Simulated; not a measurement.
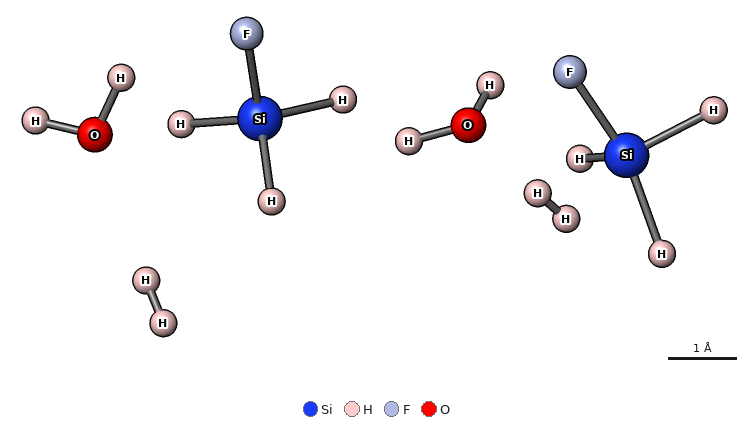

Two geometries of SiH$_{7}$OF (started from a transition state, displaced along its imaginary mode), drawn at one scale. One is the start of a relaxation, the other its converged end. A ball-and-stick model, seen from a free direction.

These are results of an electronic-structure code, RKS PBE0-D4/def2-TZVP, not measurements. Set-up: force threshold 0.005 eV/Å; at most 200 steps.

### Which geometry has the lower energy?

The left one is the relaxed one. An H atom moves most after the best rigid fit: 2.27 Å. Largest moves by element: H 2.27 Å, F 0.98 Å, O 0.85 Å, Si 0.64 Å. Among the contacts that change: H–Si 1.866 → 4.669 Å, H–Si 2.195 → 4.153 Å, H–H 0.653 → 0.748 Å, H–Si 1.551 → 1.477 Å. Bond angles that change, for instance: H–Si–F 155.5° → 109.3°, H–Si–H 125.8° → 109.7°, H–Si–H 97.6° → 112.3°. After 118 accepted moves (130 points after the start) the energy has fallen by 50.8 kcal/mol. The largest force component goes from 5 to 0.0041 eV/Å. The line search rejected the trial steps at points 20, 35, 36, 39, 47, 61, 63, 73 and more of the run, counted from 0. The forces were under the threshold at step 37 (counted from 0), but the run went on from there. The run took about 10 core-minutes on a shared host.
